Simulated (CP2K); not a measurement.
# GaF (SMILES [F][Ga]) at HF/STO-3G

Aim: the vertical ionisation energy of GaF at HF/STO-3G, from 2 runs. 

Program for the calculation: CP2K 2026.2.

8 further runs of the same task are left out: 6 that didn't finish, 2 set aside as unsound or not needed.

### Step 1. The structure to begin with

GaF: 2 atoms, total charge 0, spin state singlet. As SMILES, `[F][Ga]`. Geometry: relaxed at PBE0-D4/def2-TZVP.

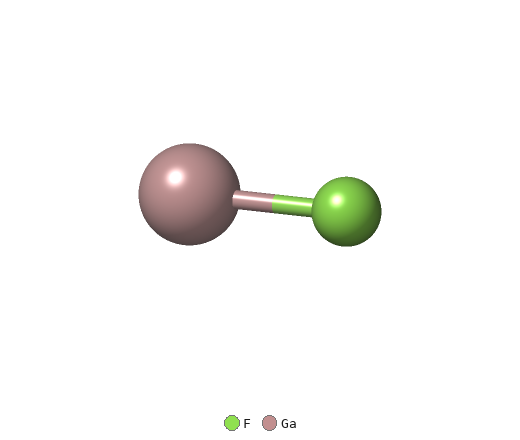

Viewed from a chosen angle; fluorine green, gallium pink.

### Step 2. The energy at HF/STO-3G

File mol.inp:

```
&GLOBAL
  PROJECT_NAME mol
  RUN_TYPE ENERGY
  PRINT_LEVEL MEDIUM
&END GLOBAL

&FORCE_EVAL
  METHOD QS
  &DFT
    BASIS_SET_FILE_NAME ./sto_3g.basis
    POTENTIAL_FILE_NAME POTENTIAL
    # Quickstep
    &QS
      METHOD GAPW
      EPS_DEFAULT 1.0E-10
    &END QS
    # plane-wave cutoff in Ry
    &MGRID
      CUTOFF 280
      REL_CUTOFF 50
      NGRIDS 4
    &END MGRID
    # no periodic images
    &POISSON
      PERIODIC NONE
      POISSON_SOLVER MULTIPOLE
    &END POISSON
    # self-consistent field
    &SCF
      SCF_GUESS ATOMIC
      EPS_SCF 1.0E-07
      MAX_SCF 80
      ADDED_MOS 3
      &DIAGONALIZATION
        ALGORITHM STANDARD
      &END DIAGONALIZATION
      &MIXING
        METHOD DIRECT_P_MIXING
        ALPHA 0.4
      &END MIXING
    &END SCF
    &XC
      &XC_FUNCTIONAL NONE
      &END XC_FUNCTIONAL
      # exact exchange
      &HF
        FRACTION 1
        &SCREENING
          EPS_SCHWARZ 1.0E-10
        &END SCREENING
        &MEMORY
          MAX_MEMORY 1050
        &END MEMORY
      &END HF
    &END XC
    # extra output
    &PRINT
      &MOMENTS
        PERIODIC F
        REFERENCE COM
        MAX_MOMENT 1
      &END MOMENTS
      &MO ON
        ENERGIES T
        OCCUPATION_NUMBERS T
        NDIGITS 6
        &EACH
          QS_SCF 0
        &END EACH
        ADD_LAST NUMERIC
      &END MO
      &LOWDIN ON
      &END LOWDIN
      &HIRSHFELD OFF
      &END HIRSHFELD
    &END PRINT
  &END DFT
  &SUBSYS
    # box in angstrom
    &CELL
      ABC 7 7 8.8
      PERIODIC NONE
    &END CELL
    &COORD
      F      0.000000     0.000000     0.006300
      Ga     0.000000     0.000000     1.792850
    &END COORD
    &TOPOLOGY
      &CENTER_COORDINATES
      &END CENTER_COORDINATES
    &END TOPOLOGY
    &KIND F
      BASIS_SET STO-3G
      POTENTIAL ALL
      LEBEDEV_GRID 194
      RADIAL_GRID 100
    &END KIND
    &KIND Ga
      BASIS_SET STO-3G
      POTENTIAL ALL
      LEBEDEV_GRID 194
      RADIAL_GRID 100
    &END KIND
  &END SUBSYS
&END FORCE_EVAL
```

Run with:

```console
OMP_NUM_THREADS=1 cp2k.psmp mol.inp > mol.out
```

Log:

```text
CP2K| version string:                                       CP2K version 2026.2
[...]
 GLOBAL| Method name                                                        CP2K
[...]
 GLOBAL| Run type                                                         ENERGY
[...]
 DFT| Spin restricted Kohn-Sham (RKS) calculation                            RKS
 DFT| Multiplicity                                                             1
[...]
 DFT| Charge                                                                   0
[...]
 QS| Method:                                                                GAPW
[...]
 QS| Density cutoff [a.u.]:                                                140.0
[...]
 QS| Relative density cutoff [a.u.]:                                        25.0
[...]
                             - Atoms:                                          2
[...]
                             - Spherical basis functions:                     23
[...]
 Number of electrons:                                                         40
[...]
     1 P_Mix/Diag. 0.40E+00    0.6     0.42589509     -1998.4754126393 -2.00E+03
[...]
    64 DIIS/Diag.  0.17E-06    0.1     0.00000008     -1998.8659829297  0.00E+00
  *** SCF run converged in    64 steps ***
[...]
  Overlap energy of the core charge distribution:               0.00000002580311
  Self energy of the core charge distribution:               -657.81460375560823
  Core Hamiltonian energy:                                  -1461.39149464650404
  Hartree energy:                                              89.18817403819976
  Exchange-correlation energy:                                  0.00000000000000
  Hartree-Fock Exchange energy:                               -84.87744216847251
[...]
                     Mulliken Population Analysis
 #  Atom  Element  Kind  Atomic population                           Net charge
       1     F        1          9.305271                             -0.305271
       2     Ga       2         30.694729                              0.305271
 # Total charge                             40.000000                 -0.000000
[...]
  Dipole moment [Debye]
    X=  0.2457343E-07 Y=  0.2455293E-07 Z=  0.7388436E-01  Total=      0.0738844
 ENERGY| Total FORCE_EVAL ( QS ) energy [hartree]          -1998.865982929660049
[...]
```

Wall time 7.5 s (1 thread of Arm Neoverse V1, shared host); peak memory 0.3 GiB.

### Step 3. The doublet cation

File calc.inp:

```
&GLOBAL
   PROJECT_NAME calc
   RUN_TYPE ENERGY
   PRINT_LEVEL MEDIUM
&END GLOBAL

&FORCE_EVAL
   METHOD QS
   &DFT
      BASIS_SET_FILE_NAME ./sto_3g.basis
      POTENTIAL_FILE_NAME POTENTIAL
      CHARGE 1
      MULTIPLICITY 2
      LSD T
      &QS
         METHOD GAPW
         EPS_DEFAULT 1.0E-10
      &END QS
      &MGRID
         CUTOFF 280
         REL_CUTOFF 50
         NGRIDS 4
      &END MGRID
      &POISSON
         PERIODIC NONE
         POISSON_SOLVER MULTIPOLE
      &END POISSON
      &SCF
         SCF_GUESS ATOMIC
         EPS_SCF 1.0E-07
         MAX_SCF 150
         ADDED_MOS 5
         &DIAGONALIZATION
            ALGORITHM STANDARD
         &END DIAGONALIZATION
         &MIXING
            METHOD DIRECT_P_MIXING
            ALPHA 0.4
         &END MIXING
      &END SCF
      &XC
         &XC_FUNCTIONAL NONE
         &END XC_FUNCTIONAL
         &HF
            FRACTION 1
            &SCREENING
               EPS_SCHWARZ 1.0E-10
            &END SCREENING
            &MEMORY
               MAX_MEMORY 1050
            &END MEMORY
         &END HF
      &END XC
      &PRINT
         &MOMENTS
            PERIODIC F
            REFERENCE COM
            MAX_MOMENT 1
         &END MOMENTS
         &MO ON
            ENERGIES T
            OCCUPATION_NUMBERS T
            NDIGITS 6
            &EACH
               QS_SCF 0
            &END EACH
            ADD_LAST NUMERIC
         &END MO
         &LOWDIN ON
         &END LOWDIN
         &HIRSHFELD OFF
         &END HIRSHFELD
      &END PRINT
   &END DFT
   &SUBSYS
      &CELL
         ABC 7 7 8.8
         PERIODIC NONE
      &END CELL
      &COORD
         F      0.000000     0.000000     0.006300
         Ga     0.000000     0.000000     1.792850
      &END COORD
      &TOPOLOGY
         &CENTER_COORDINATES
         &END CENTER_COORDINATES
      &END TOPOLOGY
      &KIND F
         BASIS_SET STO-3G
         POTENTIAL ALL
         LEBEDEV_GRID 194
         RADIAL_GRID 100
      &END KIND
      &KIND Ga
         BASIS_SET STO-3G
         POTENTIAL ALL
         LEBEDEV_GRID 194
         RADIAL_GRID 100
      &END KIND
   &END SUBSYS
&END FORCE_EVAL
```

Run with:

```console
OMP_NUM_THREADS=1 cp2k.psmp calc.inp > calc.out
```

Log:

```text
CP2K| version string:                                       CP2K version 2026.2
[...]
 GLOBAL| Method name                                                        CP2K
[...]
 GLOBAL| Run type                                                         ENERGY
[...]
 *** WARNING in qs_environment.F:2191 :: More ADDED_MOs requested for beta ***
 *** spin than available.                                                  ***
 *** WARNING in qs_environment.F:2210 :: More added MOs requested than     ***
 *** available. The full set of unoccupied MOs will be used. Use           ***
 *** 'ADDED_MOS -1' to always use all available MOs and to get rid of this ***
[...]
 DFT| Spin unrestricted (spin-polarized) Kohn-Sham calculation               UKS
 DFT| Multiplicity                                                             2
[...]
 DFT| Charge                                                                   1
[...]
 QS| Method:                                                                GAPW
[...]
 QS| Density cutoff [a.u.]:                                                140.0
[...]
 QS| Relative density cutoff [a.u.]:                                        25.0
[...]
                             - Atoms:                                          2
[...]
                             - Spherical basis functions:                     23
[...]
 Number of electrons:                                                         20
[...]
     1 P_Mix/Diag. 0.40E+00    0.7     0.80584345     -1968.4235443537 -1.97E+03
[...]
    39 DIIS/Diag.  0.14E-06    0.2     0.00000007     -1998.7832914690  0.00E+00
  *** SCF run converged in    39 steps ***
[...]
  Overlap energy of the core charge distribution:               0.00000002580311
  Self energy of the core charge distribution:               -657.81460375560823
  Core Hamiltonian energy:                                  -1460.59098654502236
  Hartree energy:                                              95.76281217302142
  Exchange-correlation energy:                                  0.00000000000000
  Hartree-Fock Exchange energy:                               -83.51538687011700
[...]
  Ideal and single determinant S**2 :                    0.750000       0.751880
[...]
                     Mulliken Population Analysis
 #  Atom  Element  Kind  Atomic population (alpha,beta) Net charge  Spin moment
       1     F        1         4.559953     4.593753    -0.153706    -0.033800
       2     Ga       2        15.440047    14.406247     1.153706     1.033800
 # Total charge and spin       20.000000    19.000000     1.000000     1.000000
[...]
  Dipole moment [Debye]
    X=  0.1365269E-07 Y=  0.1365268E-07 Z=  0.9293443E+00  Total=      0.9293443
 ENERGY| Total FORCE_EVAL ( QS ) energy [hartree]          -1998.783291469015694
[...]
```

It took 7.5 s on 1 thread of Arm Neoverse V1, shared host; peak memory 0.31 GiB.

### Step 4. What came out

Level: HF/STO-3G.

```
                                                    quantity           value
                                   singlet GaF: total energy  -1998.86598 Eh
                                  singlet GaF: dipole moment          0.07 D
                                    singlet GaF: HOMO energy        -6.31 eV
                                    singlet GaF: LUMO energy         5.50 eV
                                  singlet GaF: HOMO–LUMO gap        11.82 eV
                                doublet cation: total energy  -1998.78329 Eh
          doublet cation: HOMO energy (highest over α and β)       -17.73 eV
           doublet cation: LUMO energy (lowest over α and β)        -5.70 eV
                                        doublet cation: ⟨S²⟩           0.752
vertical ionisation energy (to the doublet cation), in doubt        2.250 eV
```

In words: The vertical ionisation energy comes to 2.25 eV (217 kJ/mol). −ε(HOMO) before ionisation, 6.31 eV, is 4.06 eV above this ionisation energy. This value lies far from the orbital energy or is too small for a neutral ground state: the hole may sit in another orbital, or the first species is not in its lowest state. In a minimal basis such a difference can be off by several eV, whatever the method.
